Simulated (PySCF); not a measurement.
# C4H13BN2Si (SMILES N[SiH2]NBC1CCC1): what the fields show

```
atom    x (Å)    y (Å)    z (Å)
   N   3.9284   0.2149   0.0440
  Si   2.3596   0.0305   0.7396
   N   1.3873  -0.4339  -0.6297
   B   0.0169  -0.6751  -0.7249
   C  -0.8979  -0.4713   0.5525
   C  -2.3740  -0.9227   0.4764
   C  -2.8343   0.5387   0.5602
   C  -1.3813   0.9910   0.7535
   H   4.7022   0.3485   0.6727
   H   4.0360   0.8259  -0.7506
   H   2.4872  -1.0558   1.7127
   H   1.7839   1.2402   1.3436
   H   1.9279  -0.5739  -1.4713
   H  -0.4364  -0.9905  -1.7639
   H  -0.3969  -0.8472   1.4475
   H  -2.6448  -1.4332  -0.4463
   H  -2.6953  -1.5345   1.3183
   H  -3.2863   0.9080  -0.3586
   H  -3.5012   0.7661   1.3909
   H  -1.1702   1.3942   1.7424
   H  -1.0198   1.6972   0.0075
```

Geometry: GFN2-xTB.

Level of theory: PBE0/pcSseg-1, SCF density, gas phase, non-relativistic in PySCF.

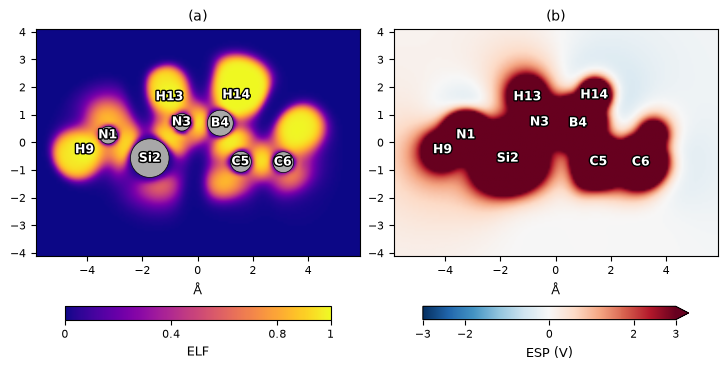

Figure 1. (a) ELF; (b) molecular electrostatic potential on the plane of atoms B4, N3 and H13. Grey discs cover the atomic cores in the ELF map.

Q: Interpret the plot.

A:
- The plane passes through N, Si, B, C and H nuclei.
- B–N (1.39 Å): the ELF peaks at about 0.95 between the atoms: a polar covalent bond.
- C–C (1.55 Å): the ELF peaks at about 0.95 between the atoms; a covalent bond.
- C–B (1.58 Å): the ELF peaks at about 1 between the atoms: a shared electron pair.
- Si–N (1.73 Å): the ELF peaks at about 0.90 between the atoms: a polar covalent bond.
- N–H (1.01 Å): the ELF climbs to about 1 towards the hydrogen, as it does in any bond to H (a covalent bond by its length).
- In this plane, outside the dense part of the molecule, the potential is most negative (−0.4 V) near H14.

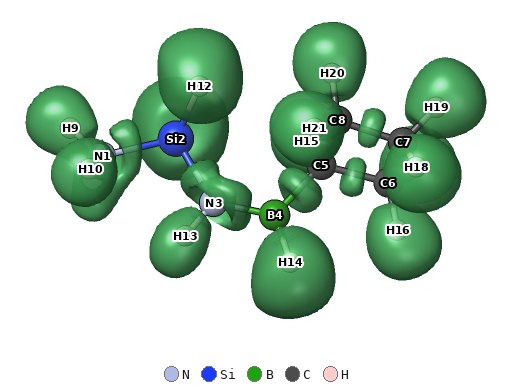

Figure 2. Isosurface of the electron localisation function at 0.8 (green), seen across its widest extent. Core shells and regions of very low density are left out.

Q: Where are the electrons localised?

A: The ELF exceeds this value in one region between bonded B–C atoms (shared pairs), four regions between bonded C–C atoms (shared pairs), eleven regions around hydrogen nuclei, one region on N in which the atom's valence shell and bonds are merged and one joined region spread over several atoms (H, N), in which their bonds and any lone pairs are merged. Along the contacts the grid gives the following. C–C (1.53 Å): the ELF peaks at about 0.95 between the atoms: a covalent bond.

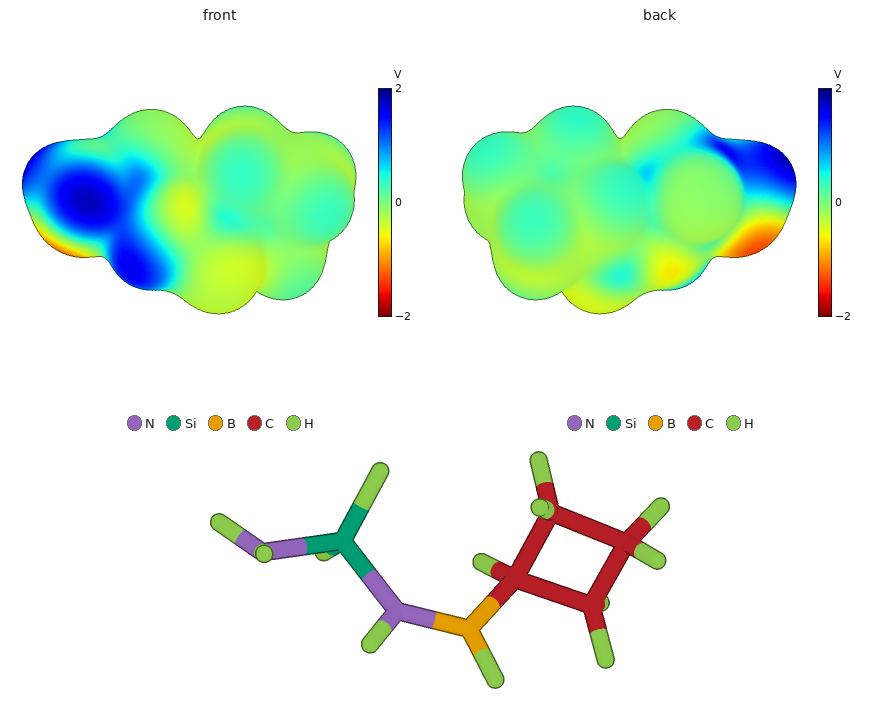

Figure 3. The electrostatic potential painted on the density surface at 0.002 e/bohr³, seen from the front and from behind; the colour scale runs from red (negative) to blue (positive). The bare structure is drawn below in the same view.

Q: Which sites attract a positive test charge, and which a negative one?

A: A positive charge is drawn to the negative regions and a negative charge to the positive ones. The most negative region (about −1.3 V) lies over N1, the most positive (about +1.7 V) over H9 and H10. N1 is a likely acceptor of a hydrogen bond.

Q: How polar is the molecule by this calculation?

A: Its dipole moment is 2.33 D.

Run time: the PBE0/pcSseg-1 NMR shielding run behind this (21 atoms in its input) took 52 s on one thread of Arm Neoverse V1, with a peak memory of 0.92 GiB. The host was shared, so the time is rough.
